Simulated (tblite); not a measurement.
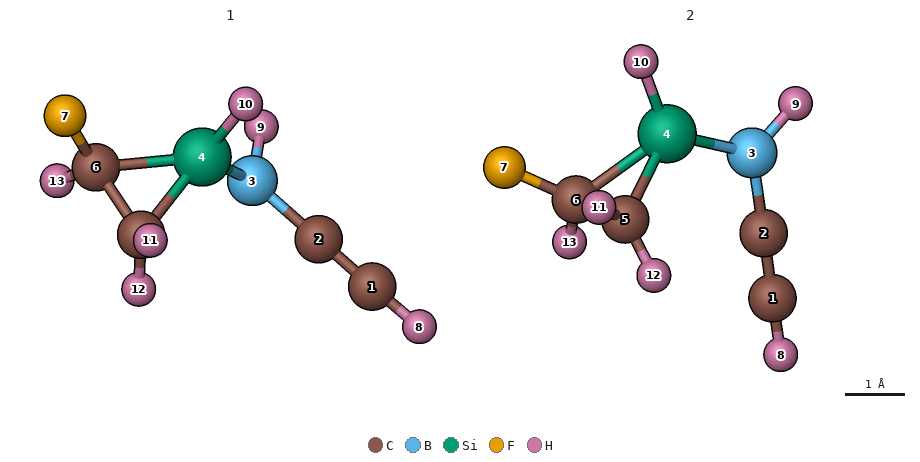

Two geometries of C$_{4}$H$_{6}$BFSi, drawn at one scale. One is the start of a relaxation, the other its converged end. Style: ball-and-stick. Shown at a tilt.

The calculation used GFN2-xTB geometry optimisation, gas phase (tblite). 

**Which one is relaxed?**

Structure 2 is the relaxed one. H8 moves most after the best rigid fit: 1.96 Å. Largest moves by element: H 1.96 Å, F 1.37 Å, C 1.14 Å, B 1.01 Å, Si 0.42 Å. Some distances before and after: Si4–C6 1.845 → 1.937 Å, Si4–C5 1.880 → 1.922 Å, C5–H12 1.112 → 1.080 Å, B3–H9 1.202 → 1.174 Å. Among the angles between lasting bonds that change: B3–Si4–H10 115.4° → 130.8°, C6–Si4–H10 118.5° → 106.5°, C5–Si4–H10 117.0° → 107.4°. After 154 geometry steps the energy has fallen by 0.764 eV.

Run time: the GFN2-xTB geometry optimisation behind this (13 atoms in its input) needed 1.6 s (wall time) on one thread of Arm Neoverse N1, with a peak memory of 0.18 GiB. The host was shared with other jobs, which can slow a run.
